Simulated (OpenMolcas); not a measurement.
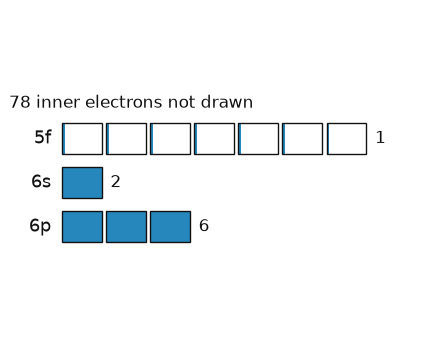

Fig. 1: The outer shells of the leading configuration of the lowest level: a box for each of the 2l + 1 orbitals, shaded by the share of the shell that is filled, with the electron count at the right.

## Pa⁴⁺: multiconfigurational calculation

- system: Pa⁴⁺, among 8 point charges of −1.5 e at 2.63 Å, cube (Oh), whose field is part of the energies.
- method: state-averaged CASSCF, active space 1 electron in the shell 5f, basis ANO-RCC-VTZP, DKH2 scalar Hamiltonian, spin-orbit coupling by RASSI with atomic mean-field integrals (OpenMolcas)

### Results in brief

- outcome: converged
- energy of the lowest spin-free term: −27185.08851 hartree
- energy of the lowest spin-orbit level: −27185.10436 hartree
- largest spread among components of a term: 0.0 cm⁻¹
- hardware: 1 thread of Intel Xeon (Granite Rapids), 64 GiB of memory available, shared host
- wall time: 2.9 s

### Remarks

Caveats: point charges have no covalency.

### The input
```
&GATEWAY
Coord
1

Pa 0.0 0.0 0.0
Basis=ANO-RCC-VTZP
Group=XYZ
NoMove
AngMom=0.0 0.0 0.0
AMFI
XField
4 Angstrom 0
1.518431 1.518431 1.518431 -1.500000
1.518431 1.518431 -1.518431 -1.500000
1.518431 -1.518431 1.518431 -1.500000
1.518431 -1.518431 -1.518431 -1.500000
&SEWARD
&RASSCF
FileOrb=start.orb
Symmetry=2
Spin=2
nActEl=1 0 0
Inactive=21 22
Ras2=0 7
CIRoot=7 7 1
SDav=7
CIMx=300
Iter=120 100
PrWF=0.3
OrbListing=Nothing
MaxOrb=0
>>> COPY $Project.JobIph JOB001
&RASSI
NrOfJobIphs=1 7
1 2 3 4 5 6 7
IphNames
JOB001
EJob
SpinOrbit
DIPRint=1.0
SOCoupling=1000.0
Subsets=2
Property=9
'ANGMOM' 1 'ANGMOM' 2 'ANGMOM' 3 'MLTPL  1' 1 'MLTPL  1' 2 'MLTPL  1' 3
'AMFI' 1 'AMFI' 2 'AMFI' 3
SOProperty=3
'ANGMOM' 1 'ANGMOM' 2 'ANGMOM' 3
```

The file start.orb holds starting orbitals from an earlier step. A driver script formed the levels outside the program, from RASSI's spin-orbit matrix and the active-space energies, averaged over the components of each term or state.

Run as:
```bash
OMP_NUM_THREADS=1 MOLCAS_MEM=2252 MOLCAS_PROJECT=a pymolcas a.inp > a.log  # once for each step of the input, in one work folder
```

### The program's output (extracts)
```
--- SEWARD ---
Basis set label: PA.ANO-RCC...9S8P6D4F2G1H.

      Electronic valence basis set:
      ------------------
      Associated Effective Charge  91.000000 au
      Associated Actual Charge     91.000000 au
      Nuclear Model: Point charge

      Shell  nPrim  nBasis  Cartesian Spherical Contaminant
         s      27       9        X
         p      24       8        X
         d      18       6                 X
         f      14       4                 X
         g       6       2                 X
         h       3       1                 X
                  Relativistic Douglas-Kroll-Hess integrals:
                    - DKH order of Hamiltonian: 2
                    - DKH order of Properties : 0
                  Atomic mean-field integrals
--- RASSCF ---
Wave function specifications:
      -----------------------------

      Number of closed shell electrons          86
      Number of electrons in active shells       1
      Max number of holes in RAS1 space          0
      Max nr of electrons in RAS3 space          0
      Number of inactive orbitals               43
      Number of active orbitals                  7
      Number of secondary orbitals              70
      Spin quantum number                      0.5
      State symmetry                             2
Orbital specifications:
      -----------------------

      Symmetry species                           1   2
                                                ag  au
      Frozen orbitals                            0   0
      Inactive orbitals                         21  22
      Active orbitals                            0   7
      RAS1 orbitals                              0   0
      RAS2 orbitals                              0   7
      RAS3 orbitals                              0   0
      Secondary orbitals                        36  34
      Deleted orbitals                           0   0
      Number of basis functions                 57  63
      Number of CSFs                             7
      Number of root(s) required                 7
      Iter CI   SX   CI       RASSCF       Energy    max ROT     max BLB   max BLB  Level Ln srch  Step   QN
          iter iter root      energy       change     param      element    value   shift minimum  type update
 Nr of preliminary CI iterations:   1
      Total energies have been shifted. Add               -27000.00 au
        1   1   12    0  -184.99363565    0.00E+00   1.63E-01*  20  30 2  2.08E-01*  0.19   0.00    SX    NO
        2   1   11    0  -185.07977509   -8.61E-02* -2.51E-02   20  34 1  6.52E-02*  0.33   0.00    SX    NO
        3   1   11    0  -185.08577675   -6.00E-03* -7.00E-03   11  24 2  1.66E-02*  0.30   0.00    SX    NO
        4   1   10    0  -185.08640412   -6.27E-04* -3.27E-03   20  34 1  6.79E-03*  0.31   0.00    SX    NO
        5   1    9    0  -185.08647787   -7.37E-05*  6.23E-04   11  47 2  2.04E-03*  0.31   0.77    QN   YES
        6   1    8    0  -185.08648782   -9.95E-06*  1.43E-04   20  30 2  3.53E-04*  0.31   1.08    QN   YES
        7   1    7    0  -185.08648816   -3.44E-07* -1.06E-04   22  26 2 -1.48E-04*  0.31   1.32    QN   YES
        8   1    7    0  -185.08648821   -4.95E-08*  7.08E-05   22  32 2 -3.64E-05   0.31   1.05    QN   YES
        9   1    6    0  -185.08648822   -4.66E-09   1.83E-05   20  30 2 -1.76E-05   0.31   1.03    QN   YES
      Convergence after  9 iterations
       10   1    6    0  -185.08648822   -6.73E-10   1.83E-05   20  30 2 -2.31E-06   0.31   1.03    QN   YES
      Natural orbitals and occupation numbers for root  1
      sym 2:   1.000000   0.000000   0.000000   0.000000   0.000000  -0.000000   0.000000
      Natural orbitals and occupation numbers for root  2
      sym 2:   0.000000   0.000000   0.000000   1.000000   0.000000  -0.000000  -0.000000
      Natural orbitals and occupation numbers for root  3
      sym 2:  -0.000000   0.000000   0.000000  -0.000000   1.000000   0.000000   0.000000
::    RASSCF root number  1 Total energy: -27185.08851327
::    RASSCF root number  2 Total energy: -27185.08851327
::    RASSCF root number  3 Total energy: -27185.08851327
::    RASSCF root number  4 Total energy: -27185.08648051
::    RASSCF root number  5 Total energy: -27185.08648051
::    RASSCF root number  6 Total energy: -27185.08648051
::    RASSCF root number  7 Total energy: -27185.08043619
--- RASSI ---
SPIN-FREE ENERGIES:
  (Shifted by EMIN (a.u.) =     -27185.0885132667)

 SF State       Relative EMIN(au)   Rel lowest level(eV)    D:o, cm**(-1)      L_eff

     1             0.0000000000        0.0000000000              0.0000         3.0
     2             0.0000000000        0.0000000000              0.0000         3.0
     3             0.0000000000        0.0000000000              0.0000         3.0
     4             0.0020327543        0.0553140634            446.1380         3.0
     5             0.0020327543        0.0553140634            446.1380         3.0
     6             0.0020327543        0.0553140634            446.1380         3.0
     7             0.0080770771        0.2197884655           1772.7135         3.0
     Dipole printing threshold changed to   1.00000000E+00
Eigenvalues of complex Hamiltonian:
   -----------------------------------
  (Shifted by EMIN (a.u.) =     -27185.0885132667)

 SO State       Relative EMIN(au)   Rel lowest level(eV)    D:o, cm**(-1)     J-value

     1            -0.0158505778        0.0000000023              0.0000         1.7
     2            -0.0158505778        0.0000000023              0.0000         1.7
     3            -0.0158505779        0.0000000000              0.0000         2.2
     4            -0.0158505779        0.0000000000              0.0000         2.2
     5            -0.0123690342        0.0947376289            764.1105         2.0
     6            -0.0123690342        0.0947376289            764.1105         2.0
     7             0.0123541950        0.7674909686           6190.2321         2.8
     8             0.0123541950        0.7674909686           6190.2321         2.8
     9             0.0137819180        0.8063412897           6503.5811         2.9
    10             0.0137819180        0.8063412897           6503.5811         2.9
    11             0.0137819181        0.8063412921           6503.5811         2.6
    12             0.0137819181        0.8063412921           6503.5811         2.6
    13             0.0183274989        0.9300328492           7501.2208         2.8
    14             0.0183274989        0.9300328492           7501.2208         2.8
Weights of the five most important spin-orbit-free states for each spin-orbit state.

 SO State  Total energy (au)           Spin-free states, spin, and weights
 -------------------------------------------------------------------------------------------------------
    1        -0.015851       3 0.5  0.4490    5 0.5  0.1585    1 0.5  0.1144    2 0.5  0.1102    6 0.5  0.0874
    2        -0.015851       3 0.5  0.4490    5 0.5  0.1588    1 0.5  0.1146    2 0.5  0.1099    6 0.5  0.0874
    3        -0.015851       2 0.5  0.3388    1 0.5  0.3347    4 0.5  0.1371    6 0.5  0.1302    5 0.5  0.0591
    4        -0.015851       2 0.5  0.3391    1 0.5  0.3344    4 0.5  0.1374    6 0.5  0.1302    5 0.5  0.0588
    5        -0.012369       7 0.5  0.3339    4 0.5  0.2220    6 0.5  0.2220    5 0.5  0.2220    1 0.5  0.0000
    6        -0.012369       7 0.5  0.3339    4 0.5  0.2220    6 0.5  0.2220    5 0.5  0.2220    1 0.5  0.0000
    7         0.012354       1 0.5  0.3333    2 0.5  0.3333    3 0.5  0.3333    4 0.5  0.0000    5 0.5  0.0000
    8         0.012354       1 0.5  0.3333    2 0.5  0.3333    3 0.5  0.3333    4 0.5  0.0000    5 0.5  0.0000
    9         0.013782       5 0.5  0.3142    3 0.5  0.2173    6 0.5  0.1876    4 0.5  0.1718    1 0.5  0.0596
   10         0.013782       5 0.5  0.3140    3 0.5  0.2172    6 0.5  0.1887    4 0.5  0.1708    1 0.5  0.0598
   11         0.013782       4 0.5  0.2782    6 0.5  0.2603    2 0.5  0.1682    1 0.5  0.1579    5 0.5  0.1351
   12         0.013782       4 0.5  0.2773    6 0.5  0.2615    2 0.5  0.1681    1 0.5  0.1580    5 0.5  0.1348
```

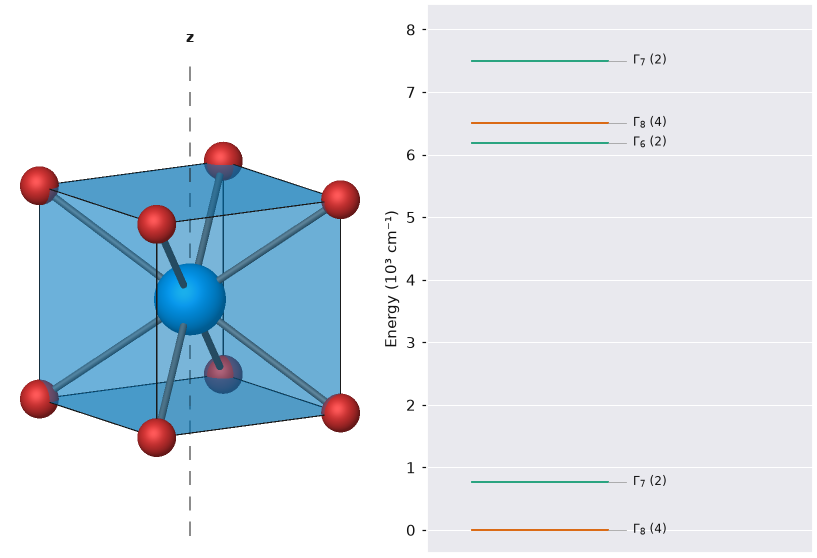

Fig. 2: Pa⁴⁺ (5f) among 8 point charges of −1.5 e at 2.63 Å, arranged as: cube (Oh), with its levels. Labels give the representation in O, Td, D4 or D3 as the site allows (double group for half-integer spin) where it could be assigned and, in brackets, the degeneracy; spin-free states, where drawn, share the zero of the spin-orbit levels. The ground level is Γ₈, 4-fold degenerate, 100 % from states of spin multiplicity 2, effective J = 2.50, with |mJ| = 1/2 the largest share (50 %). The next level lies at 764 cm⁻¹ (Γ₇). The lowest J multiplet spreads over 764 cm⁻¹.
